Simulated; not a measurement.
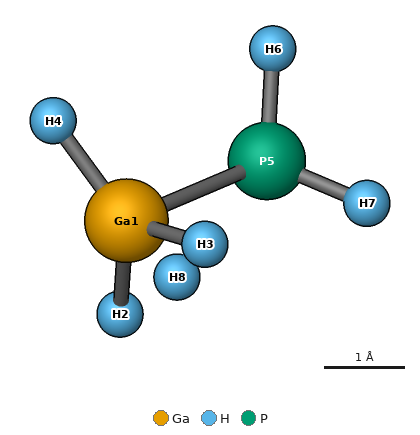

Figure 1. The starting structure (ball-and-stick view, seen at a tilt; atoms are numbered from 1 in the order of the input). Sticks mark near contacts. Bond lengths as drawn: Ga–H 1.57 to 1.92 Å, Ga–P 2.59 Å and H–P 1.42 Å.

# Run report: GaPH₆, geometry relaxation

GaPH₆, computed with RKS PBE0-D4/def2-SVP.

The input holds or restrains some coordinates. It belongs to a series of runs on one base structure; here: pulled along the bonds that form and break, towards end A. Figures and captions count atoms from 1; the log counts them from 0 in places.

## Log
```
The last accepted step is kept in [file] (removed where the run ends without a failure and the disk answers)
Engine: dft, x86_64-unknown-linux-gnu
Functional definition: PBE0
  parameter a = 0.25
  parameter kappa = 0.804
  parameter beta = 0.06672455060314922
  exchange = (1 - a)*pbe_x(kappa = kappa, mu = beta*pi^2/3) + a*exact_x
  correlation = pbe_c(beta = beta)
847 factors; integrals over basis functions are off by at most 2.7e-4 eV
mean field evaluation 1: about -61740.1318 eV, gradient 2.2e1 eV
mean field evaluation 2: about -61739.6483 eV, gradient 2.8e1 eV
mean field evaluation 4: about -61741.1069 eV, gradient 6.3e-1 eV
mean field evaluation 8: about -61741.1087 eV, gradient 9.9e-3 eV
mean field -61741.10868921 eV, -2268.9438947020 hartree, gradient 7.0e-6 eV, S^2 0.000000; 0 other end points of the search recorded, 0 dependent functions left out
the calculation of the forces begins
reference -61741.10871709 eV, -2268.9438957266 hartree; 26, 26 occupied and 54, 54 virtual orbitals, 847 factors
relax step   1: F+E_penalty+E_count = -61741.24158787 eV  Δ(F+E_penalty+E_count) = +0.000e0 eV  max|allowed force component| = 2.458e0 eV/Å  E_restraint = 28.68442170 eV  max|allowed force component, restraints' pulls added| = 3.640e1 eV/Å  Δτ_max = 0.0000 Å  (25 SCF iters, accepted)
  distance Ga 0 - P 4 = 2.5900 Å
  distance H 7 - H 1 = 0.9816 Å
  distance Ga 0 - H 1 = 1.9200 Å
  distance H 7 - P 4 = 1.8763 Å
these checks for a lower state are left out or cut short: starts, cluster_reference, orbital_swaps, neighbouring_geometries, increment
847 factors; integrals over basis functions are off by at most 4.2e-4 eV
mean field evaluation 16: about -61739.9781 eV, gradient 1.1e1 eV
mean field -61740.82923690 eV, -2268.9336250190 hartree, gradient 3.2e-5 eV, S^2 0.000000; 0 other end points of the search recorded, 0 dependent functions left out
the calculation of the forces begins
reference -61740.82926520 eV, -2268.9336260590 hartree; 26, 26 occupied and 54, 54 virtual orbitals, 847 factors
relax step   2: F+E_penalty+E_count = -61740.95493506 eV  Δ(F+E_penalty+E_count) = +2.867e-1 eV  max|allowed force component| = 1.805e0 eV/Å  E_restraint = 13.10213181 eV  max|allowed force component, restraints' pulls added| = 2.433e1 eV/Å  Δτ_max = 0.1950 Å  (27 SCF iters, accepted)
  distance Ga 0 - P 4 = 2.8453 Å
  distance H 7 - H 1 = 1.3055 Å
  distance Ga 0 - H 1 = 1.8280 Å
  distance H 7 - P 4 = 1.7093 Å
these checks for a lower state are left out or cut short: starts, cluster_reference, orbital_swaps, neighbouring_geometries, increment
847 factors; integrals over basis functions are off by at most 4.9e-4 eV
mean field -61741.21602270 eV, -2268.9478391348 hartree, gradient 2.9e-5 eV, S^2 0.000000; 0 other end points of the search recorded, 0 dependent functions left out
the calculation of the forces begins
reference -61741.21605123 eV, -2268.9478401834 hartree; 26, 26 occupied and 54, 54 virtual orbitals, 847 factors
relax step   3: F+E_penalty+E_count = -61741.33668536 eV  Δ(F+E_penalty+E_count) = -3.818e-1 eV  max|allowed force component| = 1.880e0 eV/Å  E_restraint = 3.73542827 eV  max|allowed force component, restraints' pulls added| = 1.166e1 eV/Å  Δτ_max = 0.1949 Å  (27 SCF iters, accepted)
  distance Ga 0 - P 4 = 3.0964 Å
  distance H 7 - H 1 = 1.6200 Å
  distance Ga 0 - H 1 = 1.7101 Å
  distance H 7 - P 4 = 1.5499 Å
these checks for a lower state are left out or cut short: starts, cluster_reference, orbital_swaps, neighbouring_geometries, increment
847 factors; integrals over basis functions are off by at most 6.8e-4 eV
mean field evaluation 32: about -61741.8888 eV, gradient 4.5e-3 eV
mean field -61741.88878185 eV, -2268.9725625776 hartree, gradient 8.6e-6 eV, S^2 0.000000; 0 other end points of the search recorded, 0 dependent functions left out
the calculation of the forces begins
reference -61741.88881024 eV, -2268.9725636211 hartree; 26, 26 occupied and 54, 54 virtual orbitals, 847 factors
relax step   4: F+E_penalty+E_count = -61742.00530552 eV  Δ(F+E_penalty+E_count) = -6.686e-1 eV  max|allowed force component| = 1.629e0 eV/Å  E_restraint = 0.30505124 eV  max|allowed force component, restraints' pulls added| = 4.091e0 eV/Å  Δτ_max = 0.1946 Å  (27 SCF iters, accepted)
  distance Ga 0 - P 4 = 3.3603 Å
  distance H 7 - H 1 = 1.8334 Å
  distance Ga 0 - H 1 = 1.6038 Å
  distance H 7 - P 4 = 1.4609 Å
these checks for a lower state are left out or cut short: starts, cluster_reference, orbital_swaps, neighbouring_geometries, increment
847 factors; integrals over basis functions are off by at most 7.5e-4 eV
mean field -61742.61607630 eV, -2268.9992901557 hartree, gradient 8.9e-6 eV, S^2 0.000000; 0 other end points of the search recorded, 0 dependent functions left out
the calculation of the forces begins
reference -61742.61610439 eV, -2268.9992911881 hartree; 26, 26 occupied and 54, 54 virtual orbitals, 847 factors
relax step   5: F+E_penalty+E_count = -61742.73127262 eV  Δ(F+E_penalty+E_count) = -7.260e-1 eV  max|allowed force component| = 9.902e-1 eV/Å  E_restraint = 0.04288618 eV  max|allowed force component, restraints' pulls added| = 1.286e0 eV/Å  Δτ_max = 0.1946 Å  (25 SCF iters, accepted)
  distance Ga 0 - P 4 = 3.4791 Å
  distance H 7 - H 1 = 1.8819 Å
  distance Ga 0 - H 1 = 1.5779 Å
  distance H 7 - P 4 = 1.4669 Å
these checks for a lower state are left out or cut short: starts, cluster_reference, orbital_swaps, neighbouring_geometries, increment
847 factors; integrals over basis functions are off by at most 7.9e-4 eV
mean field -61742.85418979 eV, -2269.0080406651 hartree, gradient 1.4e-5 eV, S^2 0.000000; 0 other end points of the search recorded, 0 dependent functions left out
the calculation of the forces begins
reference -61742.85421807 eV, -2269.0080417044 hartree; 26, 26 occupied and 54, 54 virtual orbitals, 847 factors
relax step   6: F+E_penalty+E_count = -61742.96894152 eV  Δ(F+E_penalty+E_count) = -2.377e-1 eV  max|allowed force component| = 4.036e-1 eV/Å  E_restraint = 0.00658618 eV  max|allowed force component, restraints' pulls added| = 2.143e-1 eV/Å  Δτ_max = 0.2000 Å  (26 SCF iters, accepted)
  distance Ga 0 - P 4 = 3.4814 Å
  distance H 7 - H 1 = 1.8730 Å
  distance Ga 0 - H 1 = 1.5707 Å
  distance H 7 - P 4 = 1.4340 Å
these checks for a lower state are left out or cut short: starts, cluster_reference, orbital_swaps, neighbouring_geometries, increment
847 factors; integrals over basis functions are off by at most 7.9e-4 eV
mean field -61742.85885634 eV, -2269.0082121577 hartree, gradient 3.1e-5 eV, S^2 0.000000; 0 other end points of the search recorded, 0 dependent functions left out
the calculation of the forces begins
reference -61742.85888461 eV, -2269.0082131966 hartree; 26, 26 occupied and 54, 54 virtual orbitals, 847 factors
relax step   7: F+E_penalty+E_count = -61742.97369342 eV  Δ(F+E_penalty+E_count) = -4.752e-3 eV  max|allowed force component| = 3.888e-1 eV/Å  E_restraint = 0.00486837 eV  max|allowed force component, restraints' pulls added| = 1.972e-2 eV/Å  Δτ_max = 0.0383 Å  (22 SCF iters, accepted)
  distance Ga 0 - P 4 = 3.4852 Å
  distance H 7 - H 1 = 1.8731 Å
  distance Ga 0 - H 1 = 1.5708 Å
  distance H 7 - P 4 = 1.4314 Å
847 factors; integrals over basis functions are off by at most 7.9e-4 eV
mean field evaluation 64: about -61742.8589 eV, gradient 2.3e-3 eV
```

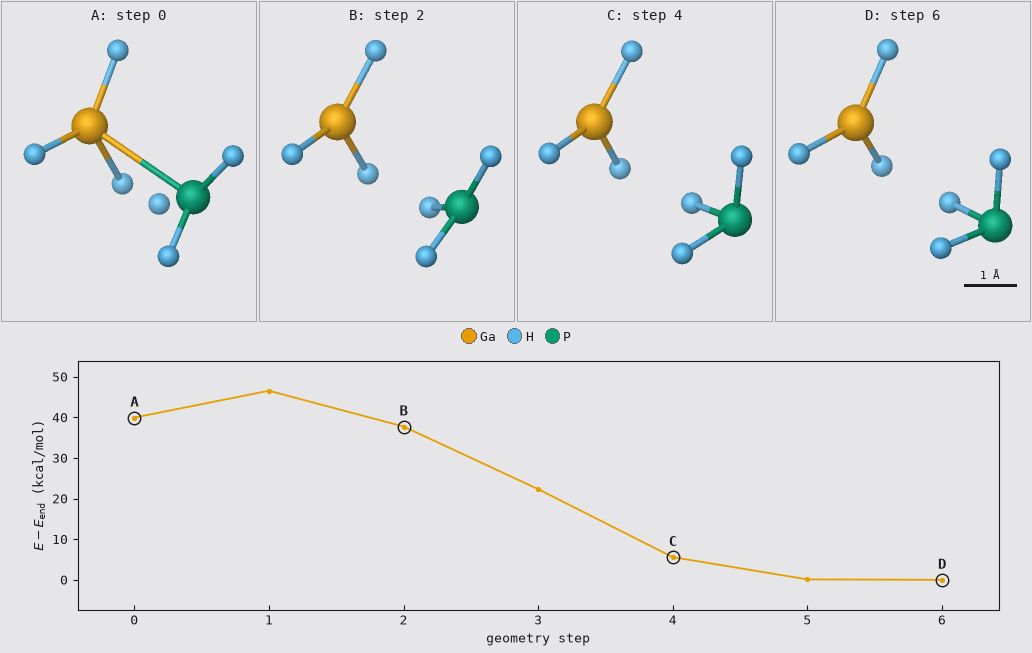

Figure 2. Frames of the restrained relaxation (ball-and-stick view, seen at a tilt) above the curves, on which the letters mark them (the first geometry is step 0 here and step 1 in the log).

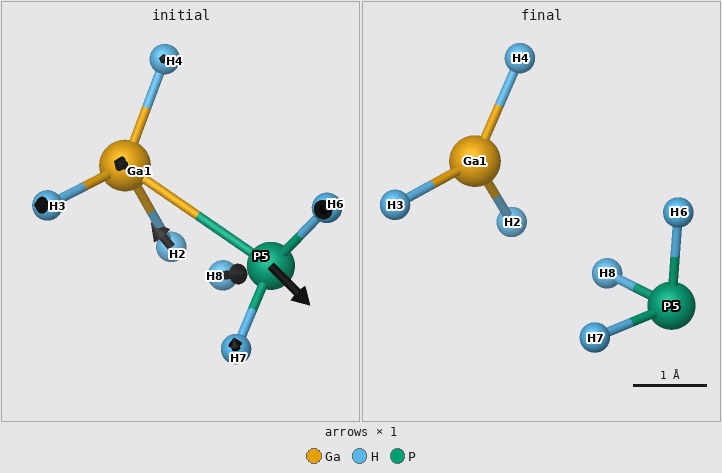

Figure 3. Before (left) and after (right) the restrained relaxation, at one scale (ball-and-stick view, seen at a tilt). The black arrows give the displacements, at true length. After 6 geometry steps the energy has fallen by 39.9 kcal/mol. Largest force component: 2.5 eV/Å at the start, 0.39 eV/Å at the end. The largest move after the best rigid fit is that of P5, 0.78 Å. Largest moves by element: P 0.78 Å, H 0.71 Å, Ga 0.21 Å. Among the contacts that change: Ga1–P5 2.590 → 3.485 Å, P5–H8 1.876 → 1.431 Å, Ga1–H2 1.920 → 1.571 Å, P5–H6 1.420 → 1.429 Å. New bonds form: P5–H8 (1.88 → 1.43 Å). Bonds break: Ga1–P5 (2.59 → 3.49 Å). Among the angles that change: H6–P5–H7 109.4° → 93.5°. (Atoms are counted from 1 in the order of the input.)

```
mean field -61742.85885634 eV, -2269.0082121577 hartree, gradient 3.1e-5 eV, S^2 0.000000; 1 other end points of the search recorded, 0 dependent functions left out
the calculation of the forces begins
reference -61742.85888461 eV, -2269.0082131966 hartree; 26, 26 occupied and 54, 54 virtual orbitals, 847 factors
Total energy: -61742.97372169 eV, -2269.0124333814 hartree
Atom 0 at     0.005075     0.212238     0.012253 Å, force     0.022032    -0.134918     0.026834 eV/Å
Atom 1 at    -0.066144     0.291903     1.579377 Å, force    -0.026989     0.388797     0.005061 eV/Å
Atom 2 at     1.403130     0.253501    -0.699776 Å, force    -0.001147     0.002302     0.007545 eV/Å
Atom 3 at    -1.321900     0.072872    -0.813785 Å, force    -0.004804    -0.000414     0.006059 eV/Å
Atom 4 at     0.160042    -2.988922     1.381613 Å, force     0.030344    -0.204817    -0.113881 eV/Å
Atom 5 at    -0.645905    -2.997601     0.201538 Å, force    -0.019717     0.002858     0.000492 eV/Å
Atom 6 at     1.382750    -2.874601     0.652189 Å, force     0.007498     0.009913     0.005700 eV/Å
Atom 7 at     0.032254    -1.578591     1.589992 Å, force    -0.007217    -0.063721     0.062191 eV/Å
Dipole moment:     0.029032     0.010126    -0.070119 e Å
```

## Trajectory as extended XYZ (Å, eV, eV/Å), 7 frames, from step=1 to step=7
```
8
Properties=species:S:1:pos:R:3:forces:R:3 step=1 energy=-61741.24159
Ga    0.0000    0.0000    0.0000    0.4248  -2.4585  -0.4089
H     0.0000    0.0000    1.9200    0.1473  -0.0979  -0.0320
H     1.3596    0.0000   -0.7850    0.2047   0.8440   0.4449
H    -1.3596    0.0000   -0.7850   -0.2416   0.5593   0.6204
P     0.1083   -2.4555    0.8167   -0.1836   0.9595   0.4034
H    -0.6601   -3.2775   -0.0496    0.3030  -0.2601   0.1116
H     1.4579   -2.8970    0.8134   -0.1556  -0.2015  -0.4570
H     0.0432   -0.9792    1.9729   -0.4991   0.6552  -0.6824
8
Properties=species:S:1:pos:R:3:forces:R:3 step=2 energy=-61740.95494
Ga   -0.0027    0.1424    0.0119    0.3679  -1.8050   0.7693
H    -0.0045    0.1334    1.8399    0.0697   0.2344  -0.9470
H     1.3606    0.0096   -0.7801   -0.0083   0.5482   0.4261
H    -1.3617    0.0068   -0.7787   -0.0904   0.3378   0.4990
P     0.1047   -2.5512    0.9222    0.1586   1.1399   0.8447
H    -0.6562   -3.2802   -0.0468    0.1294   0.3621   0.4472
H     1.4622   -2.9018    0.8098   -0.0196  -0.0952  -0.3086
H     0.0470   -1.1682    1.9252   -0.6072  -0.7222  -1.7306
8
Properties=species:S:1:pos:R:3:forces:R:3 step=3 energy=-61741.33669
Ga   -0.0042    0.2854    0.0365    0.2325  -1.5263   0.6943
H    -0.0074    0.2576    1.7464    0.0038   0.7476  -1.1535
H     1.3567    0.0135   -0.7736   -0.2546   0.5110   0.3937
H    -1.3595    0.0087   -0.7722    0.1702   0.3624   0.4081
P     0.1121   -2.6480    1.0211   -0.0563  -0.1288   1.4533
H    -0.6567   -3.2677   -0.0367    0.2455   1.1432   0.4861
H     1.4664   -2.9021    0.8067    0.2000   0.1237  -0.4015
H     0.0420   -1.3565    1.8752   -0.5410  -1.2329  -1.8805
8
Properties=species:S:1:pos:R:3:forces:R:3 step=4 energy=-61742.00531
Ga   -0.0058    0.3808    0.0515    0.1205  -1.6290  -0.1549
H    -0.0062    0.3392    1.6547   -0.0097   0.7585  -0.3672
H     1.3442    0.0298   -0.7625   -0.2956   0.5507   0.3335
H    -1.3493    0.0210   -0.7625    0.2425   0.4790   0.3304
P     0.1154   -2.7918    1.1522   -0.1783  -1.5141   1.1674
H    -0.6486   -3.2108   -0.0252    0.5199   1.3714   0.5162
H     1.4732   -2.8897    0.7904   -0.0267   0.3211  -0.4415
H     0.0264   -1.4878    1.8048   -0.3726  -0.3377  -1.3839
8
Properties=species:S:1:pos:R:3:forces:R:3 step=5 energy=-61742.73127
Ga   -0.0027    0.3178    0.0456    0.0048  -0.9902  -0.0461
H    -0.0047    0.3620    1.6229   -0.0043   0.5776  -0.0967
H     1.3371    0.0655   -0.7484    0.0179   0.3047   0.0997
H    -1.3433    0.0526   -0.7477    0.0024   0.2842   0.1188
P     0.1159   -2.9289    1.2903   -0.0891  -0.4745  -0.1748
H    -0.6081   -3.1026    0.0026    0.5984   0.7660   0.9251
H     1.4499   -2.8566    0.7583   -0.3518   0.1240  -0.0614
H     0.0053   -1.5190    1.6798   -0.1783  -0.5917  -0.7645
8
Properties=species:S:1:pos:R:3:forces:R:3 step=6 energy=-61742.96894
Ga   -0.0005    0.2231    0.0186    0.0909  -0.1978  -0.0080
H    -0.0537    0.3020    1.5863   -0.0367   0.4036   0.0017
H     1.3930    0.2438   -0.7100   -0.0291   0.0237   0.0360
H    -1.3260    0.0730   -0.8061   -0.0319   0.0194   0.0184
P     0.1513   -2.9810    1.3717    0.0610  -0.2514  -0.2379
H    -0.6492   -3.0106    0.1754    0.1639   0.0775   0.1651
H     1.4069   -2.8904    0.6774   -0.2143   0.0396   0.0491
H     0.0274   -1.5692    1.5903   -0.0038  -0.1146  -0.0245
8
Properties=species:S:1:pos:R:3:forces:R:3 step=7 energy=-61742.97369
Ga    0.0051    0.2122    0.0123    0.0220  -0.1349   0.0268
H    -0.0661    0.2919    1.5794   -0.0270   0.3888   0.0051
H     1.4031    0.2535   -0.6998   -0.0011   0.0023   0.0075
H    -1.3219    0.0729   -0.8138   -0.0048  -0.0004   0.0061
P     0.1600   -2.9889    1.3816    0.0303  -0.2048  -0.1139
H    -0.6459   -2.9976    0.2015   -0.0197   0.0029   0.0005
H     1.3827   -2.8746    0.6522    0.0075   0.0099   0.0057
H     0.0323   -1.5786    1.5900   -0.0072  -0.0637   0.0622
```

The run was set up as follows.

## The input
```yaml
crystal:
  periodic: [false, false, false]
  atoms:
    - { symbol: Ga, position_ang: [0.0, 0.0, 0.0] }
    - { symbol: H, position_ang: [0.0, 0.0, 1.92] }
    - { symbol: H, position_ang: [1.3596, 0.0, -0.785] }
    - { symbol: H, position_ang: [-1.3596, 0.0, -0.785] }
    - { symbol: P, position_ang: [0.1083, -2.4555, 0.8167] }
    - { symbol: H, position_ang: [-0.6601, -3.2775, -0.0496] }
    - { symbol: H, position_ang: [1.4579, -2.897, 0.8134] }
    - { symbol: H, position_ang: [0.0432, -0.9792, 1.9729] }
basis:
  gaussian: { orbitals: def2-SVP }
hamiltonian:
  xc: pbe0
  dispersion: d4
relax:
  f_tol: 0.15
  max_steps: 25
  restrain:
    - { distance: [0, 4], at: 3.49, k: 30.0 }
    - { distance: [7, 1], at: 1.86, k: 30.0 }
    - { distance: [0, 1], at: 1.57, k: 30.0 }
    - { distance: [7, 4], at: 1.42, k: 30.0 }
```

Launch command:
```bash
dft run input.yaml --threads 1 --pin off --max-ram 2048MiB --backend cpu --events-out ev --progress --plain --runs-dir out
```

## Key numbers

```csv
quantity,value
outcome,converged under the restraints of the input
total energy,−61742.9737 eV
mean-field energy,−61742.8589 eV
"largest force (length of the vector) at the end, held atoms and coordinates included",0.390 eV/Å
hardware,"1 thread of AMD EPYC (Zen 5), 32 GiB of memory available, shared host"
wall time,10 s
peak memory,0.18 GiB
```
